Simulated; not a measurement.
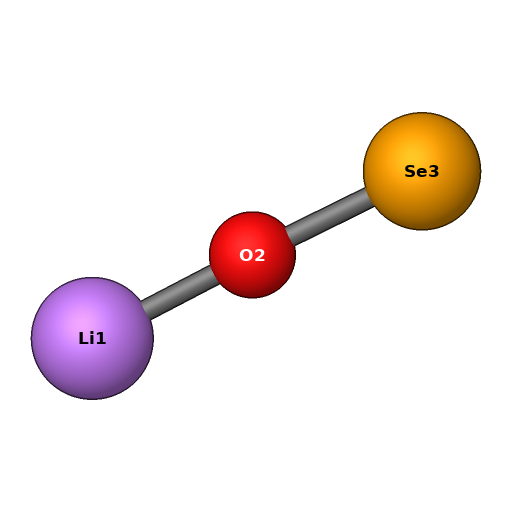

The questions are on Mulliken charges. Charge 0, doublet. Geometry: atoms displaced at random (about 0.02 Å) from a stationary point of PBE0-D4. Level of theory: UHF-CCSD(T), frozen core with filled d shells/def2-TZVPP.

List the Mulliken charges.

| atom | value (e) |
| --- | --- |
| Li1 | 0.74 |
| O2 | −0.75 |
| Se3 | 0.01 |

Mulliken values depend strongly on the basis set and can even reverse the polarity of a bond.

The run behind this (3 atoms in its input) needed 24 s on 2 threads (processor not recorded). The program was a development build.
